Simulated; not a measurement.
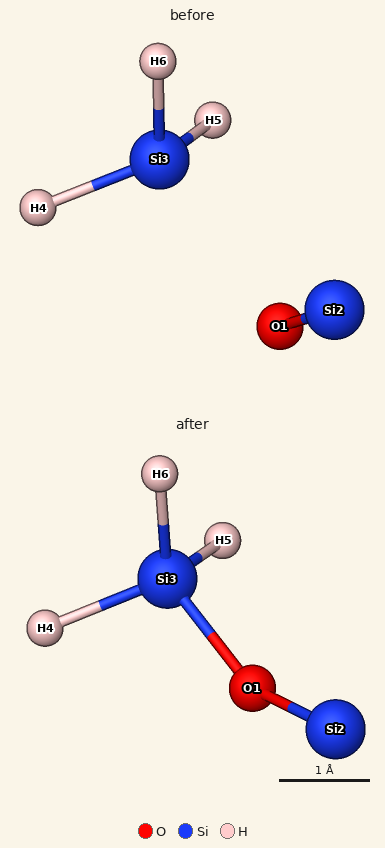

The structure of Si2H3O (multiplicity 2) before (top) and after (bottom) a relaxation, at one scale.

The picture is a ball-and-stick view, seen from a free direction.

Computed with an electronic-structure code, UKS PBE-D4/def2-SVP. (force threshold 0.03 eV/Å; at most 250 steps)

**Summarise the run.**

Over 6 accepted moves (7 points after the start) the energy falls by 39.3 kcal/mol. Largest force component: 2.7 eV/Å at the start, 0.014 eV/Å at the end. The line search rejected the trial step at point 4 of the run, counted from 0. The atom that moves furthest after the best rigid fit is O1 (0.61 Å). Largest moves by element: O 0.61 Å, H 0.18 Å, Si 0.17 Å. Among the contacts that change: O1–Si3 2.437 → 1.691 Å, Si2–Si3 3.377 → 3.219 Å, O1–Si2 1.527 → 1.684 Å, Si3–H6 1.483 → 1.507 Å. New bonds form, among them: O1–Si3 (2.44 → 1.69 Å). The run took 21 s on 2 threads of Arm Neoverse V1, with other jobs on the host.

Limits of the set-up: the start holds two separate molecules, 2.4 Å apart at their closest, whose relative position is a soft coordinate.
